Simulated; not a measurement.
## C$_{5}$H$_{3}$: geometry relaxation (part 1 of 3)

- system: C$_{5}$H$_{3}$ (slab, 32 atoms in the cell)
- method: DFT PBE-D3(BJ), scalar-relativistic, plane waves, PAW, PAW set soft_1, no spin polarisation

The input holds or restrains some coordinates. It belongs to a series of runs on one base structure; here: start relaxed.

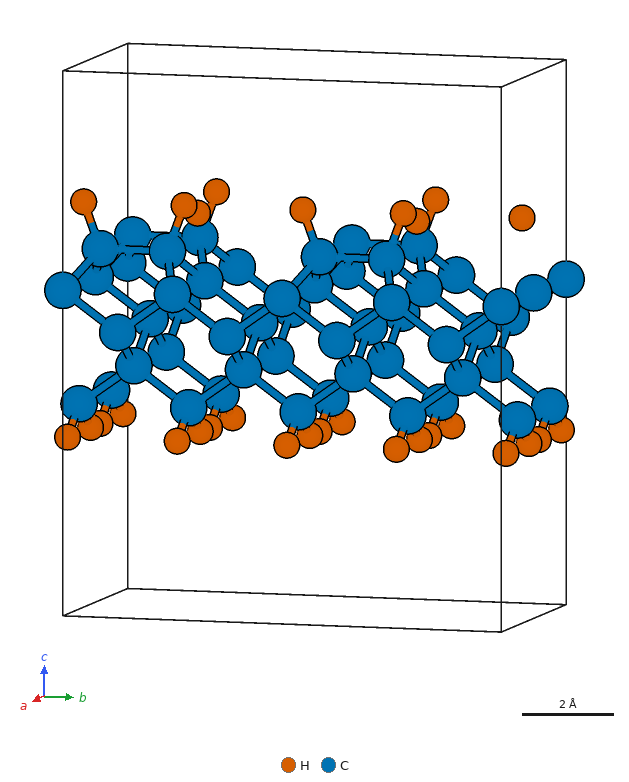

Figure 1. The starting structure (ball-and-stick view of the 1 × 2 repeat of the cell, with the vacuum cut short, seen slightly off an axis). An atom can appear more than once, as a periodic image.

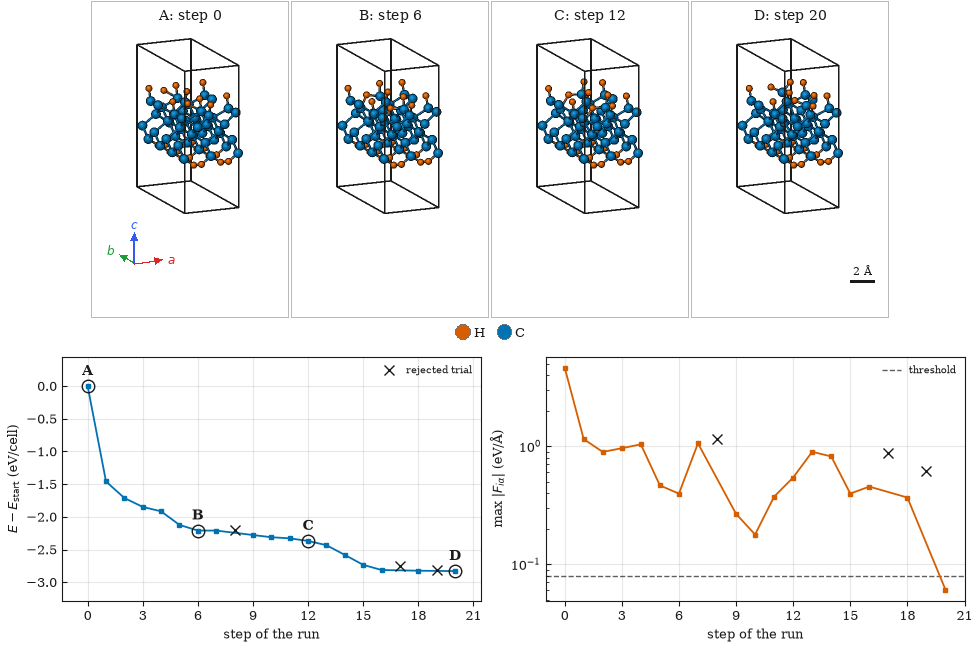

Figure 2. Frames of the restrained relaxation (ball-and-stick view of the 1 × 2 repeat of the cell, with the vacuum cut short (origin shifted), seen slightly off an axis) above the curves, on which the letters mark them (the first geometry is step 0 here and step 1 in the log).

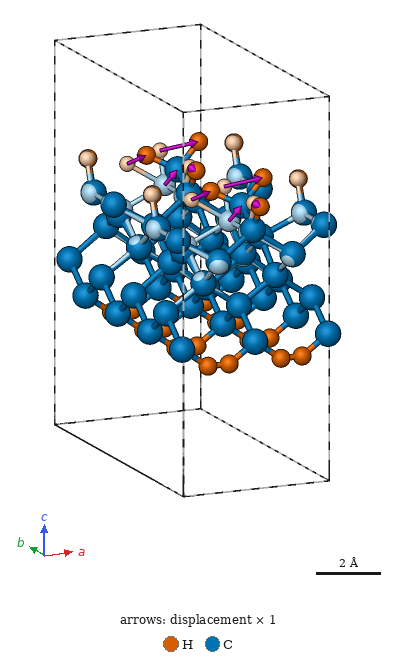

Figure 3. Start (faint) and end (solid) with the displacements as pink arrows, at true length (ball-and-stick view of the 1 × 2 repeat of the cell, with the vacuum cut short (origin shifted), seen slightly off an axis). H31 moves most: 1.29 Å. By element the largest moves are H 1.29 Å, C 0.67 Å. The cell doesn't change. Among the contacts that change: C24–C28 1.569 → 2.373 Å, C28–H32 1.396 → 1.083 Å, C24–C27 1.569 → 1.463 Å, C23–C28 1.569 → 1.662 Å. New near contacts form: C28–H32 (1.40 → 1.08 Å). Near contacts open: C24–C28 (1.57 → 2.37 Å). Among the angles that change: H31–C28–H32 55.0° → 102.9°, C23–C28–H32 147.1° → 121.2°, C27–C23–C28 107.2° → 93.7°. After 20 geometry steps the energy has fallen by 2.830 eV per cell of the calculation. The largest force component left free by the constraints goes from 4.6 to 0.061 eV/Å. The line search rejected the trial steps at points 8, 17, 19 (counted from 0) and went back. (Atoms are counted from 1 in the order of the input.)

The input that produced these results follows, with the program's output.

Input file:
```yaml
accuracy: low
crystal:
  lattice:
    - [5.048742, 0.0, 0.0]
    - [0.0, 5.048742, 0.0]
    - [0.0, 0.0, 18.135561]
  atoms:
    - { symbol: H, position: [0.4277868, 0.0, 0.0551403] }
    - { symbol: H, position: [0.0722132, 0.0, 0.0551403] }
    - { symbol: H, position: [0.9277868, 0.0, 0.0551403] }
    - { symbol: H, position: [0.5722132, 0.0, 0.0551403] }
    - { symbol: H, position: [0.4277868, 0.5, 0.0551403] }
    - { symbol: H, position: [0.0722132, 0.5, 0.0551403] }
    - { symbol: H, position: [0.9277868, 0.5, 0.0551403] }
    - { symbol: H, position: [0.5722132, 0.5, 0.0551403] }
    - { symbol: C, position: [0.25, 0.0, 0.0901378] }
    - { symbol: C, position: [0.75, 0.0, 0.0901378] }
    - { symbol: C, position: [0.25, 0.5, 0.0901378] }
    - { symbol: C, position: [0.75, 0.5, 0.0901378] }
    - { symbol: C, position: [0.25, 0.25, 0.1393505] }
    - { symbol: C, position: [0.75, 0.25, 0.1393505] }
    - { symbol: C, position: [0.25, 0.75, 0.1393505] }
    - { symbol: C, position: [0.75, 0.75, 0.1393505] }
    - { symbol: C, position: [0.0, 0.25, 0.1885632] }
    - { symbol: C, position: [0.5, 0.25, 0.1885632] }
    - { symbol: C, position: [0.0, 0.75, 0.1885632] }
    - { symbol: C, position: [0.5, 0.75, 0.1885632] }
    - { symbol: C, position: [0.0, 0.0, 0.2377759] }
    - { symbol: C, position: [0.5, 0.0, 0.2377759] }
    - { symbol: C, position: [0.0, 0.5, 0.2377759] }
    - { symbol: C, position: [0.5, 0.5, 0.2377759] }
    - { symbol: C, position: [0.25, 0.0969069, 0.2814746] }
    - { symbol: C, position: [0.75, 0.0969069, 0.2814746] }
    - { symbol: C, position: [0.25, 0.4030931, 0.2814746] }
    - { symbol: C, position: [0.75, 0.4030931, 0.2814746] }
    - { symbol: H, position: [0.75, 0.0208818, 0.3383166] }
    - { symbol: H, position: [0.25, 0.4791182, 0.3383166] }
    - { symbol: H, position: [0.75, 0.4791182, 0.3383166] }
    - { symbol: H, position: [0.5239814, 0.4735369, 0.3212231] }
basis:
  ecutwfc: 420.0
kpoints:
  mp_grid: { grid: [2, 2, 1] }
hamiltonian:
  xc: pbe
  dispersion: d3bj
  pseudopotentials: { kind: paw, paw: { folder: soft_1 } }
scf:
  occupations: { method: fermi_dirac, width: 0.05 }
  lower_state_search: "off"
relax:
  f_tol: 0.08
  max_steps: 25
  adjacent_minimum: "off"
  constraints: [{ sites: [0, 1, 2, 3, 4, 5, 6, 7, 8, 9, 10, 11, 12, 13, 14, 15] }]
```

Command:
```bash
dft run input.yaml --threads 1 --pin off --max-ram 3072MiB --backend cpu --events-out ev --progress --plain --runs-dir out
```

The program's output:
```
Engine: dft, aarch64-unknown-linux-gnu
Pseudopotentials: kind: paw
Pseudopotential: H, paw, valence charge 1, recommended cutoff 420 eV (normal), [file]
Pseudopotential: C, paw, valence charge 4, recommended cutoff 420 eV (normal), [file]
Functional definition: PBE
  parameter kappa = 0.804
  parameter beta = 0.06672455060314922
  exchange = pbe_x(kappa = kappa, mu = beta*pi^2/3)
  correlation = pbe_c(beta = beta)
Crystal: 32 atoms, lattice volume = 462.272 Å³
Basis set: ecut = 420 eV, 9049 PW (Γ), exchange–correlation on 72×72×250 points (8 copies of the dense FFT grid, shifted against one another)
Bands: 78, of which v1, the nominal top of the filled ones, is band 46 counted from 1 (45 counted from 0)
Symmetry: 1 space group operations
Space group: P1 (ITA 1), of the structure as read, at distance tolerance 7.7e-5 Å
k-points: 4
Non-local potential: H, projectors of the file, l = 0: 2, l = 1: 1
Non-local potential: C, projectors of the file, l = 0: 2, l = 1: 2, l = 2: 1
PAW form: soft (Blöchl's): semilocal exchange-correlation on the pseudo side does not see the compensation charge
PAW one-centre angular grid: H, 110 points (default); XC on 64 Gauss nodes
PAW one-centre angular grid: C, 110 points (default); XC on 64 Gauss nodes
Initial density: superposition of atomic densities (neutral atoms: chi_scale 0, normalization atom)
Initial wavefunctions: pseudopotential atomic-orbital guess
Functional: x = pbe(κ = 0.804, μ = 0.2195149727645171), c = pbe(β = 0.06672455060314922)
SCF iter   1: F=—  HF=-5203.331609 eV  |F-HF|=—  |Δ(HF+E_count)|=         —  Δρ=9.00e-2  dr2=3.80e1  ethr=3.10e-3  ⟨swp⟩=8.2  Hψ=1770  notcnv=0  defer=58
preconditioner: auto → Resta (q_TF=auto, 2.085 Å⁻¹)  ε∞=1.9  [insulator: Δε(μ)=2.661 eV  Ē_g=17.041 eV  σ=0.050 eV  W_gap=1.00  n_scr=76 (ndim 8)  ℏωp=16.6 eV  f_vac=0.566  D(μ)=0.00/eV (n_scr^D=0)  ε∞_Penn≈1.9  vacuum switching on, ρ_ref=2.1e-2 e/Å³]
SCF iter   2: F=—  HF=-5191.597863 eV  |F-HF|=—  |Δ(HF+E_count)|=    1.17e1  Δρ=4.14e-2  dr2=6.10e0  ethr=3.10e-3  ⟨swp⟩=3.8  Hψ=688  notcnv=0  defer=97
preconditioner: auto → LDOS  [insulator: Δε(μ)=0.144 eV  Ē_g=15.991 eV  σ=0.050 eV  W_gap=0.61  n_scr=76 (ndim 8)  ℏωp=16.6 eV  f_vac=0.583  D(μ)=4.25/eV (n_scr^D=10)  ε∞_Penn≈2.1  β→1.0]
SCF iter   3: F=—  HF=-5190.098253 eV  |F-HF|=—  |Δ(HF+E_count)|=    1.50e0  Δρ=2.28e-2  dr2=3.86e0  ethr=3.10e-3  ⟨swp⟩=4.0  Hψ=655  notcnv=0  defer=99
SCF iter   4: F=—  HF=-5189.846840 eV  |F-HF|=—  |Δ(HF+E_count)|=   2.51e-1  Δρ=7.59e-3  dr2=3.58e-1  ethr=3.10e-3  ⟨swp⟩=2.5  Hψ=363  notcnv=0  defer=99
SCF iter   5: F=—  HF=-5189.808264 eV  |F-HF|=—  |Δ(HF+E_count)|=   3.86e-2  Δρ=2.85e-3  dr2=6.94e-2  ethr=3.89e-4  ⟨swp⟩=4.0  Hψ=519  notcnv=0  defer=93
SCF iter   6: F=—  HF=-5189.800015 eV  |F-HF|=—  |Δ(HF+E_count)|=   8.25e-3  Δρ=1.11e-3  dr2=1.12e-2  ethr=7.54e-5  ⟨swp⟩=3.8  Hψ=514  notcnv=0  defer=92
SCF iter   7: F=—  HF=-5189.800745 eV  |F-HF|=—  |Δ(HF+E_count)|=   7.30e-4  Δρ=4.45e-4  dr2=1.65e-3  ethr=1.22e-5  ⟨swp⟩=2.2  Hψ=460  notcnv=0  defer=92
SCF iter   8: F=—  HF=-5189.800816 eV  |F-HF|=—  |Δ(HF+E_count)|=   7.08e-5  Δρ=1.73e-4  dr2=1.91e-4  ethr=1.80e-6  ⟨swp⟩=2.5  Hψ=414  notcnv=0  defer=92
SCF iter   9: F=-5189.800834 eV  HF=-5189.800840 eV  |F-HF|=5.68e-6  |Δ(HF+E_count)|=   2.42e-5  Δρ=6.62e-5  dr2=3.14e-5  ethr=1.09e-7  ⟨swp⟩=3.0  Hψ=1104  notcnv=0
SCF 1 converged in 9 iterations: F = -5189.800834 eV  dr2 = 3.14e-5
  greatest PAW one-centre occupation: 0.668 electrons in one spin orbital (limit 2), on the C atom at site 9 (counted from 0), in its partial waves of l = 0
relax step   1: F+E_penalty+E_count = -5189.80083413 eV  Δ(F+E_penalty+E_count) = +0.000e0 eV  max|allowed force component| = 4.640e0 eV/Å  Δτ_max = 0.0000 Å  (9 SCF iters, dr2 threshold 1.00e-4 eV, accepted)
Initial density: handed on by an earlier stage of this run
Initial wavefunctions: those handed on with the density
iter 1 solved again at ethr=2.75e-4 eV; its pass at ethr=3.10e-3 eV (dr2=2.53e-1 eV) is discarded
SCF iter   1: F=—  HF=-5191.311789 eV  |F-HF|=—  |Δ(HF+E_count)|=         —  Δρ=9.64e-3  dr2=2.45e-1  ethr=2.75e-4  ⟨swp⟩=1.0  Hψ=1379  notcnv=0  defer=93
preconditioner: auto → Resta (q_TF=auto, 2.085 Å⁻¹)  ε∞=2.2  [insulator: Δε(μ)=1.093 eV  Ē_g=15.242 eV  σ=0.050 eV  W_gap=1.00  n_scr=76 (ndim 8)  ℏωp=16.6 eV  f_vac=0.594  D(μ)=0.00/eV (n_scr^D=0)  ε∞_Penn≈2.2  vacuum switching on, ρ_ref=1.7e-2 e/Å³]
SCF iter   2: F=—  HF=-5191.263248 eV  |F-HF|=—  |Δ(HF+E_count)|=   4.85e-2  Δρ=4.48e-3  dr2=3.96e-2  ethr=2.66e-4  ⟨swp⟩=2.2  Hψ=381  notcnv=0  defer=93
SCF iter   3: F=—  HF=-5191.260218 eV  |F-HF|=—  |Δ(HF+E_count)|=   3.03e-3  Δρ=1.17e-3  dr2=4.53e-3  ethr=4.31e-5  ⟨swp⟩=2.5  Hψ=524  notcnv=0  defer=93
SCF iter   4: F=—  HF=-5191.259794 eV  |F-HF|=—  |Δ(HF+E_count)|=   4.24e-4  Δρ=2.67e-4  dr2=2.45e-4  ethr=4.93e-6  ⟨swp⟩=2.0  Hψ=366  notcnv=0  defer=93
SCF iter   5: F=-5191.259809 eV  HF=-5191.259825 eV  |F-HF|=1.61e-5  |Δ(HF+E_count)|=   3.10e-5  Δρ=8.48e-5  dr2=3.79e-5  ethr=1.09e-7  ⟨swp⟩=3.0  Hψ=1065  notcnv=0
SCF 2 converged in 5 iterations: F = -5191.259809 eV  dr2 = 3.79e-5
relax step   2: F+E_penalty+E_count = -5191.25980900 eV  Δ(F+E_penalty+E_count) = -1.459e0 eV  max|allowed force component| = 1.149e0 eV/Å  Δτ_max = 0.1272 Å  (5 SCF iters, dr2 threshold 1.00e-4 eV, accepted)
SCF iter   1: F=—  HF=-5191.532069 eV  |F-HF|=—  |Δ(HF+E_count)|=         —  Δρ=5.92e-3  dr2=1.13e-1  ethr=1.92e-3  ⟨swp⟩=4.2  Hψ=799  notcnv=0  defer=93
preconditioner: auto → Resta (q_TF=auto, 2.085 Å⁻¹)  ε∞=2.2  [insulator: Δε(μ)=1.197 eV  Ē_g=15.240 eV  σ=0.050 eV  W_gap=1.00  n_scr=76 (ndim 8)  ℏωp=16.6 eV  f_vac=0.597  D(μ)=0.00/eV (n_scr^D=0)  ε∞_Penn≈2.2  vacuum switching on, ρ_ref=1.7e-2 e/Å³]
SCF iter   2: F=—  HF=-5191.510277 eV  |F-HF|=—  |Δ(HF+E_count)|=   2.18e-2  Δρ=2.71e-3  dr2=1.43e-2  ethr=1.23e-4  ⟨swp⟩=2.0  Hψ=525  notcnv=0  defer=96
SCF iter   3: F=—  HF=-5191.511979 eV  |F-HF|=—  |Δ(HF+E_count)|=   1.70e-3  Δρ=9.45e-4  dr2=2.13e-3  ethr=1.55e-5  ⟨swp⟩=2.0  Hψ=363  notcnv=0  defer=96
SCF iter   4: F=—  HF=-5191.512575 eV  |F-HF|=—  |Δ(HF+E_count)|=   5.96e-4  Δρ=1.75e-4  dr2=1.53e-4  ethr=2.32e-6  ⟨swp⟩=2.0  Hψ=393  notcnv=0  defer=96
SCF iter   5: F=-5191.512595 eV  HF=-5191.512610 eV  |F-HF|=1.52e-5  |Δ(HF+E_count)|=   3.53e-5  Δρ=5.79e-5  dr2=3.31e-5  ethr=8.96e-8  ⟨swp⟩=3.0  Hψ=1074  notcnv=0
SCF 3 converged in 5 iterations: F = -5191.512595 eV  dr2 = 3.31e-5
relax step   3: F+E_penalty+E_count = -5191.51259499 eV  Δ(F+E_penalty+E_count) = -2.528e-1 eV  max|allowed force component| = 8.944e-1 eV/Å  Δτ_max = 0.2000 Å  (5 SCF iters, dr2 threshold 8.24e-5 eV, accepted)
SCF iter   1: F=—  HF=-5191.686116 eV  |F-HF|=—  |Δ(HF+E_count)|=         —  Δρ=6.48e-3  dr2=1.50e-1  ethr=9.02e-4  ⟨swp⟩=4.5  Hψ=830  notcnv=0  defer=96
preconditioner: auto → Resta (q_TF=auto, 2.085 Å⁻¹)  ε∞=2.2  [insulator: Δε(μ)=1.231 eV  Ē_g=15.312 eV  σ=0.050 eV  W_gap=1.00  n_scr=76 (ndim 8)  ℏωp=16.6 eV  f_vac=0.598  D(μ)=0.00/eV (n_scr^D=0)  ε∞_Penn≈2.2  vacuum switching on, ρ_ref=1.7e-2 e/Å³]
SCF iter   2: F=—  HF=-5191.649879 eV  |F-HF|=—  |Δ(HF+E_count)|=   3.62e-2  Δρ=2.92e-3  dr2=1.87e-2  ethr=1.63e-4  ⟨swp⟩=2.0  Hψ=489  notcnv=0  defer=101
[...]
relax step   4: F+E_penalty+E_count = -5191.64848244 eV  Δ(F+E_penalty+E_count) = -1.359e-1 eV  max|allowed force component| = 9.615e-1 eV/Å  Δτ_max = 0.1944 Å  (5 SCF iters, dr2 threshold 5.00e-5 eV, accepted)
preconditioner: auto → Resta (q_TF=auto, 2.085 Å⁻¹)  ε∞=2.2  [insulator: Δε(μ)=1.147 eV  Ē_g=15.306 eV  σ=0.050 eV  W_gap=1.00  n_scr=76 (ndim 8)  ℏωp=16.6 eV  f_vac=0.596  D(μ)=0.00/eV (n_scr^D=0)  ε∞_Penn≈2.2  vacuum switching on, ρ_ref=1.7e-2 e/Å³]
relax step   5: F+E_penalty+E_count = -5191.71632903 eV  Δ(F+E_penalty+E_count) = -6.785e-2 eV  max|allowed force component| = 1.037e0 eV/Å  Δτ_max = 0.0991 Å  (5 SCF iters, dr2 threshold 1.00e-4 eV, accepted)
preconditioner: auto → Resta (q_TF=auto, 2.085 Å⁻¹)  ε∞=2.2  [insulator: Δε(μ)=1.113 eV  Ē_g=15.319 eV  σ=0.050 eV  W_gap=1.00  n_scr=76 (ndim 8)  ℏωp=16.6 eV  f_vac=0.597  D(μ)=0.00/eV (n_scr^D=0)  ε∞_Penn≈2.2  vacuum switching on, ρ_ref=1.7e-2 e/Å³]
relax step   6: F+E_penalty+E_count = -5191.92427648 eV  Δ(F+E_penalty+E_count) = -2.079e-1 eV  max|allowed force component| = 4.655e-1 eV/Å  Δτ_max = 0.2000 Å  (5 SCF iters, dr2 threshold 1.00e-4 eV, accepted)
preconditioner: auto → Resta (q_TF=auto, 2.085 Å⁻¹)  ε∞=2.2  [insulator: Δε(μ)=0.638 eV  Ē_g=15.322 eV  σ=0.050 eV  W_gap=1.00  n_scr=76 (ndim 8)  ℏωp=16.6 eV  f_vac=0.597  D(μ)=0.05/eV (n_scr^D=0)  ε∞_Penn≈2.2  vacuum switching on, ρ_ref=1.7e-2 e/Å³]
```

Time and hardware: the PBE-D3(BJ) relaxation behind this (32 atoms in its input) took 2 min (wall time) on one thread of Arm Neoverse V2, with a peak memory of 0.6 GiB. The host was shared, and the program was a development build.
